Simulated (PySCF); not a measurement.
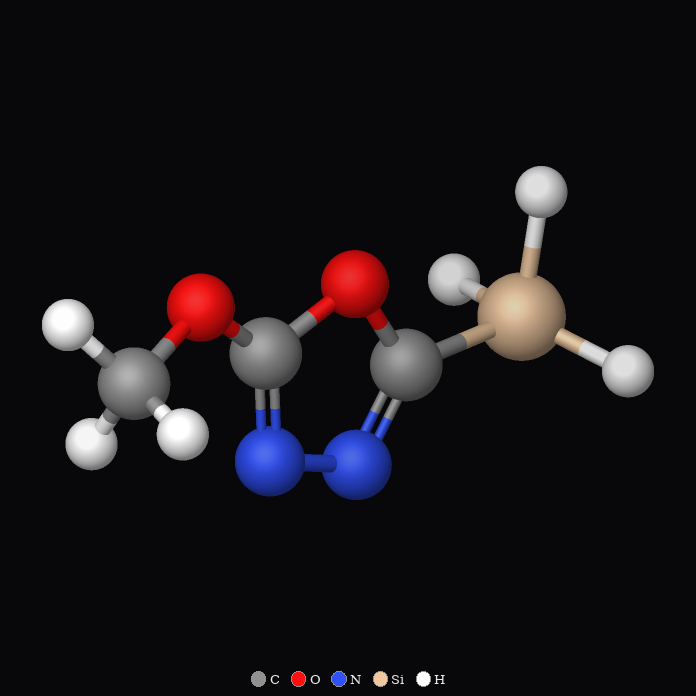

Geometry: a frame of a GFN2-xTB molecular-dynamics simulation, not a minimum. Properties computed with PBE0/pcSseg-1, gas phase (PySCF 2.14.0).

**What is the HOMO energy (Kohn–Sham orbital)?**

−7.26 eV.

**What is the LUMO energy (Kohn–Sham orbital)?**

−0.77 eV.

**Give the dipole moment at this level.**

1.70 D.

Timing: the PBE0/pcSseg-1 NMR shielding run behind this (14 atoms in its input) took 57 s of wall time on one thread (processor not recorded).
